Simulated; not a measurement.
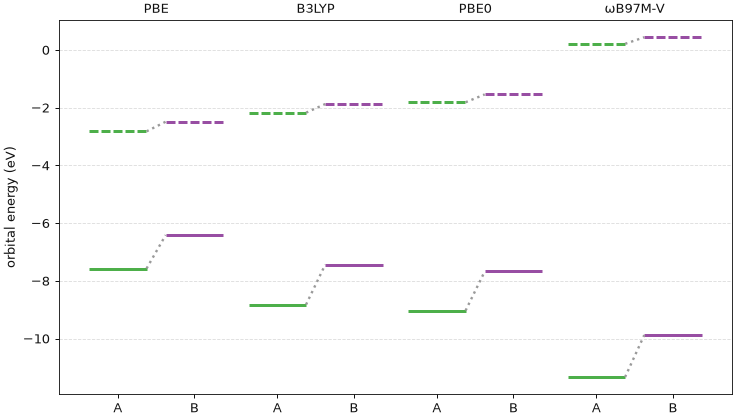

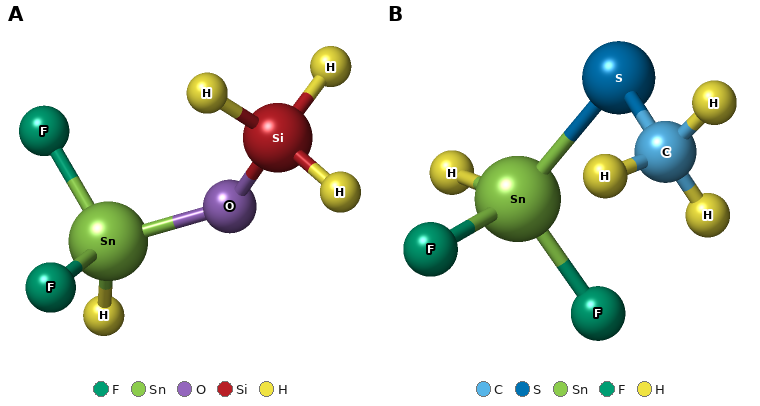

One change: A, SnSiH₄OF₂ (SMILES [F][SnH]([F])[O][SiH3]), becomes B, CH₄F₂SSn (SMILES C[S][SnH]([F])[F]). SiH₃O (bound through O) on Sn is replaced by CH₃S (bound through S). HOMO (solid) and LUMO (dashed) computed in def2-TZVPP at PBE0-D4/def2-TZVP geometries, both minima by their frequencies, gas phase. Empty levels above zero depend strongly on the basis.

Q: What does the change do to HOMO and LUMO?

A: PBE: the HOMO rises by 1.16 eV, the LUMO rises by 0.33 eV, and the separation goes from 4.75 to 3.93 eV. B3LYP: the HOMO rises by 1.38 eV, the LUMO rises by 0.30 eV, and the separation goes from 6.65 to 5.56 eV. PBE0: the HOMO rises by 1.36 eV, the LUMO rises by 0.27 eV, and the separation goes from 7.22 to 6.13 eV. ωB97M-V: the HOMO rises by 1.45 eV, the LUMO rises by 0.23 eV, and the separation goes from 11.54 to 10.32 eV.

Q: Do the functionals agree on the effect?

A: They agree on the direction for both levels; the HOMO shift lies between 1.16 and 1.45 eV and the LUMO shift between 0.23 and 0.33 eV, while the separations themselves differ by up to 6.8 eV between functionals.

Caveats: core potentials past krypton; spin-orbit coupling is left out, and with Sn it can shift these values; one conformer of each flexible molecule.
